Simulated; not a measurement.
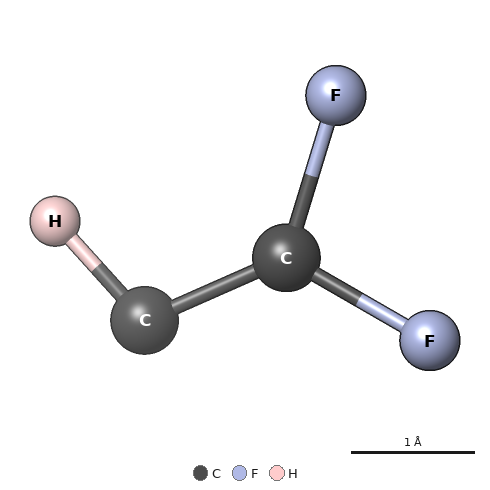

Distant atoms are faded towards the background colour. State: charge −1, singlet. The geometry was computed by an optimisation with PBE0-D4/def2-TZVPD. No frequency run is at hand to confirm it as a minimum. Masses are those of the most abundant isotopes; constants are for the rigid equilibrium geometry.

Q: What kind of rotor is it, and what are its rotational constants in GHz?

A: An asymmetric top (Cs): A = 11.3, B = 10.4, C = 5.42 GHz. Ray's parameter κ is 0.71, nearer the oblate limit.

The PBE0-D4/def2-TZVPD run behind this (5 atoms in its input) took 13 s on 2 threads of Intel Xeon 6975P-C. The host was shared, and the program was a development build.
